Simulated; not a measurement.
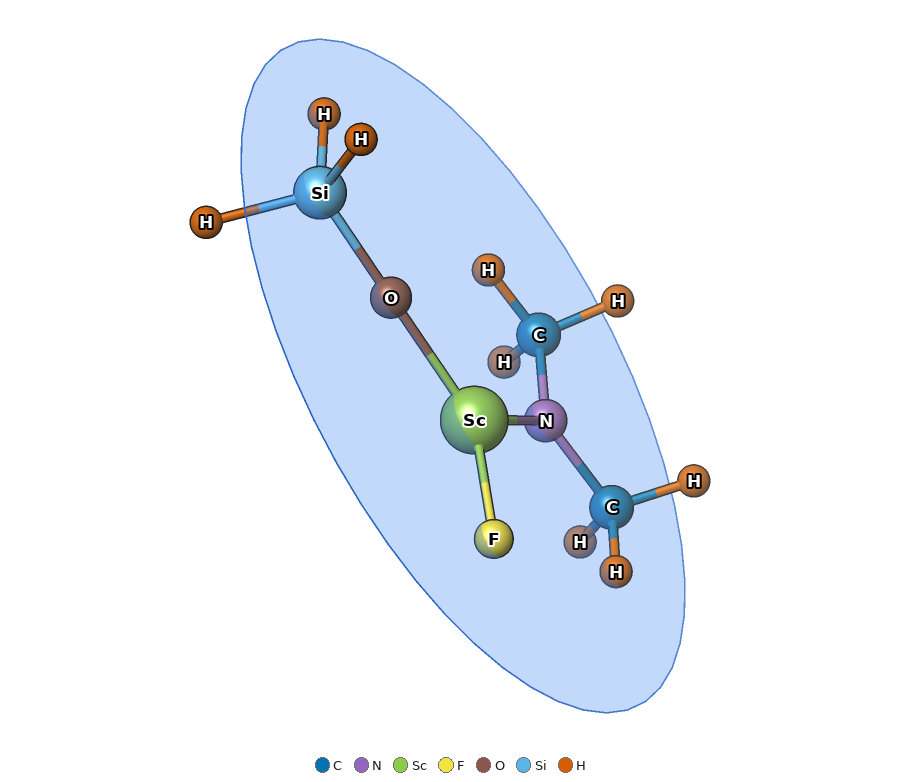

All proper rotation axes (lines) and mirror planes (discs) of the structure are drawn in. Distant atoms are faded towards the background colour. The species is neutral and a spin singlet. Computed geometry: PBE0-D4/def2-TZVP optimisation. No frequency run is at hand to confirm it as a minimum.

Q: Name the symmetry elements and the point group.

A: It has 1 mirror plane. Point group Cs. The group has 2 operations. The geometry is achiral, and symmetry allows a dipole moment.

The PBE0-D4/def2-TZVP relaxation behind this took 2.5 min (wall time) on one NVIDIA H100 GPU, with 2 threads of AMD EPYC 7R13. Shared host and GPU; development build.
